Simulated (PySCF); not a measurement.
## Two runs on CH6N2OSi2

System: CH6N2OSi2, SMILES O=CN1[SiH2]N[SiH2]1.
Method of run 1: GIAO PBE0/pcSseg-1 NMR shielding, non-relativistic, gas phase (PySCF 2.14.0).

The geometry comes from this level: PBE0-D3(BJ)/def2-SVP. Text and figures count atoms from 1; the logs count them from 0 in places.

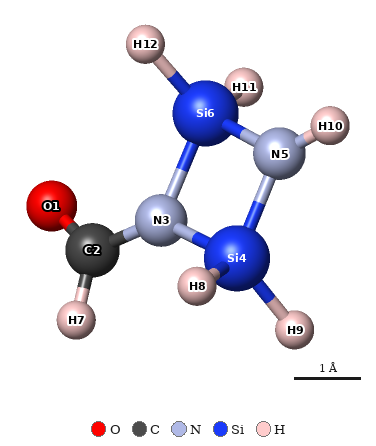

**Figure 1.** The structure as given in the input (ball-and-stick view, seen at a tilt; atoms are numbered from 1 in the order of the input). Bond lengths as drawn: C–H 1.12 Å, C–N 1.36 Å, C–O 1.21 Å, H–N 1.01 Å, H–Si 1.49 Å and N–Si 1.74 to 1.78 Å.

**Input file, run 1**
```
{"job": {"kind": "nmr", "xc": "PBE0", "basis": "pcSseg-1", "pop": false}, "charge": 0, "multiplicity": 1}
O      2.590789     0.034676     1.111441
C      1.734760    -0.719423     0.711011
N      0.537450    -0.307062     0.212455
Si    -0.953542    -0.993731    -0.458119
N     -1.485711     0.655080    -0.606906
Si    -0.028984     1.375821     0.048213
H      1.870162    -1.828172     0.722101
H     -0.758532    -1.749410    -1.731492
H     -1.714382    -1.863336     0.487954
H     -2.348613     1.059612    -0.939577
H     -0.192696     2.105777     1.336472
H      0.768188     2.205690    -0.897760
```

The first line tells a small driver script what to run in PySCF; the rest is the geometry in Å.

Launched with:
```bash
OMP_NUM_THREADS=1 python <driver script> task.json out
```

Hardware: 1 CPU thread, shared host.

**Output (run 1)**
```
coarse grid: 11264 points
cycle   1  E = -804.7755635714  dE =  8.651e-01  |g| = 8.975e-01  |ddm| = 3.271e+00
cycle   2  E = -804.2407651740  dE =  5.348e-01  |g| = 1.838e+00  |ddm| = 2.110e+00
cycle   3  E = -804.9182386561  dE = -6.775e-01  |g| = 2.833e-01  |ddm| = 1.660e+00
cycle   4  E = -804.9326915110  dE = -1.445e-02  |g| = 1.094e-01  |ddm| = 2.700e-01
cycle   5  E = -804.9351193632  dE = -2.428e-03  |g| = 1.328e-02  |ddm| = 8.737e-02
cycle   6  E = -804.9351506386  dE = -3.128e-05  |g| = 4.851e-03  |ddm| = 1.509e-02
cycle   7  E = -804.9351555899  dE = -4.951e-06  |g| = 1.663e-03  |ddm| = 4.872e-03
final grid: 100488 points
cycle   8  E = -804.9742167798  dE =  5.591e-06  |g| = 1.313e-02  |ddm| = 1.545e-02
cycle   9  E = -804.9741184443  dE =  9.834e-05  |g| = 2.621e-02  |ddm| = 2.484e-02
cycle  10  E = -804.9742483381  dE = -1.299e-04  |g| = 2.016e-03  |ddm| = 1.742e-02
cycle  11  E = -804.9742491509  dE = -8.128e-07  |g| = 2.997e-04  |ddm| = 1.551e-03
cycle  12  E = -804.9742491673  dE = -1.642e-08  |g| = 1.077e-04  |ddm| = 3.265e-04
cycle  13  E = -804.9742491700  dE = -2.685e-09  |g| = 1.801e-05  |ddm| = 1.014e-04
cycle  14  E = -804.9742491700  dE = -6.503e-11  |g| = 4.591e-06  |ddm| = 1.873e-05
converged SCF energy = -804.9742491700

GIAO shielding tensors (ppm)
atom      isotropic    diamagn.    paramagn.     s11        s22        s33       span
  0 O     -152.603     399.515    -552.118   -455.586   -286.551    284.329    739.915
  1 C       19.474     243.281    -223.807    -75.679     39.728     94.372    170.051
  2 N      142.049     334.622    -192.573     54.368    132.573    239.206    184.838
  3 Si     374.495     880.087    -505.592    352.571    355.755    415.157     62.586
  4 N      259.300     325.025     -65.725    221.407    262.222    294.271     72.864
  5 Si     366.733     880.369    -513.636    344.361    349.139    406.698     62.337
  6 H       23.194      26.500      -3.306     19.383     23.186     27.014      7.630
  7 H       25.548      28.790      -3.242     22.811     23.127     30.706      7.895
  8 H       25.546      28.787      -3.241     22.808     23.129     30.700      7.892
  9 H       31.332      31.231       0.101     23.646     25.999     44.350     20.703
 10 H       25.562      29.199      -3.637     22.633     23.359     30.695      8.061
 11 H       25.560      29.193      -3.632     22.632     23.357     30.693      8.061
```

The input of run 2 differs as follows (lines with − go, lines with + come):
```diff
-"xc": "PBE0"
+"xc": "LDA"
```

What does this change do to the results?

The total energies belong to different methods, so their difference says nothing on which is more stable or more accurate. The HOMO goes from −7.62 to −6.15 eV. The LUMO goes from −0.62 to −1.75 eV. The dipole moment goes from 4.16 to 4.12 D. Of all shieldings, the largest change is that of Si6, by −39.8 ppm. The functional changes from PBE0 to LDA. Exact exchange removes part of the self-interaction error of semilocal functionals, which pushes filled and empty levels apart. The SCF takes 16 iterations against 14.

**Output (run 2)**
```
coarse grid: 11264 points
cycle   1  E = -801.1394824567  dE =  8.164e-01  |g| = 1.022e+00  |ddm| = 3.329e+00
cycle   2  E = -798.7058203308  dE =  2.434e+00  |g| = 3.003e+00  |ddm| = 4.175e+00
cycle   3  E = -801.1527226526  dE = -2.447e+00  |g| = 8.921e-01  |ddm| = 3.980e+00
cycle   4  E = -801.3349388446  dE = -1.822e-01  |g| = 1.800e-01  |ddm| = 8.120e-01
cycle   5  E = -801.3406272801  dE = -5.688e-03  |g| = 1.010e-01  |ddm| = 2.944e-01
cycle   6  E = -801.3423200160  dE = -1.693e-03  |g| = 5.696e-02  |ddm| = 1.301e-01
cycle   7  E = -801.3429964523  dE = -6.764e-04  |g| = 1.028e-02  |ddm| = 5.096e-02
cycle   8  E = -801.3430205395  dE = -2.409e-05  |g| = 2.353e-03  |ddm| = 1.129e-02
cycle   9  E = -801.3430216649  dE = -1.125e-06  |g| = 8.203e-04  |ddm| = 2.573e-03
final grid: 100488 points
cycle  10  E = -801.3856474837  dE = -1.562e-05  |g| = 2.635e-03  |ddm| = 1.177e-02
cycle  11  E = -801.3856436515  dE =  3.832e-06  |g| = 4.994e-03  |ddm| = 6.509e-03
cycle  12  E = -801.3856489095  dE = -5.258e-06  |g| = 7.678e-04  |ddm| = 4.574e-03
cycle  13  E = -801.3856490169  dE = -1.074e-07  |g| = 4.166e-04  |ddm| = 9.710e-04
cycle  14  E = -801.3856490444  dE = -2.755e-08  |g| = 1.782e-04  |ddm| = 3.951e-04
cycle  15  E = -801.3856490509  dE = -6.478e-09  |g| = 2.734e-05  |ddm| = 1.315e-04
cycle  16  E = -801.3856490510  dE = -1.478e-10  |g| = 9.026e-06  |ddm| = 2.832e-05
converged SCF energy = -801.3856490510

GIAO shielding tensors (ppm)
atom      isotropic    diamagn.    paramagn.     s11        s22        s33       span
  0 O     -164.589     399.921    -564.510   -467.618   -288.339    262.191    729.808
  1 C       14.875     244.136    -229.260    -74.485     32.007     87.103    161.587
  2 N      128.761     331.445    -202.684     41.140    119.192    225.952    184.812
  3 Si     336.757     881.422    -544.665    309.873    314.666    385.733     75.860
  4 N      256.252     322.476     -66.224    217.405    261.236    290.116     72.711
  5 Si     326.924     881.695    -554.771    301.043    301.975    377.753     76.711
  6 H       22.628      26.232      -3.604     18.697     22.413     26.775      8.078
  7 H       24.549      28.255      -3.705     21.810     22.228     29.611      7.801
  8 H       24.546      28.251      -3.706     21.806     22.228     29.603      7.797
  9 H       30.939      30.584       0.355     23.393     25.940     43.484     20.091
 10 H       24.586      28.666      -4.081     21.665     22.471     29.621      7.956
 11 H       24.584      28.660      -4.076     21.664     22.471     29.618      7.954
```

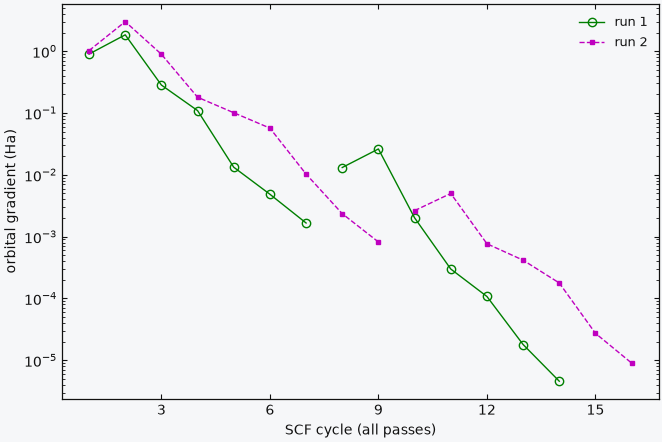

**Figure 2.** Convergence of the two runs: orbital gradient against the SCF cycle. A break in a curve parts two SCF passes (coarse and final grid). Run 1 takes 14 cycles in all, and run 2 takes 16.

**The two runs side by side**

```tsv
quantity	run 1	run 2
outcome	converged	converged
total energy (hartree)	−804.974249	−801.385649
HOMO (eV)	−7.62	−6.15
LUMO (eV)	−0.62	−1.75
dipole moment (D)	4.16	4.12
shielding of O1 (ppm)	−152.6	−164.6
shielding of C2 (ppm)	19.5	14.9
shielding of N3 (ppm)	142.0	128.8
shielding of Si4 (ppm)	374.5	336.8
shielding of N5 (ppm)	259.3	256.3
shielding of Si6 (ppm)	366.7	326.9
shielding of H9 (ppm)	25.5	24.5
SCF iterations	14	16
basis functions	146	146
wall time (shared host)	14 s	14 s
```

Hardware used for the timed runs behind this: one thread of Arm Neoverse V2. The machines were shared with other jobs.
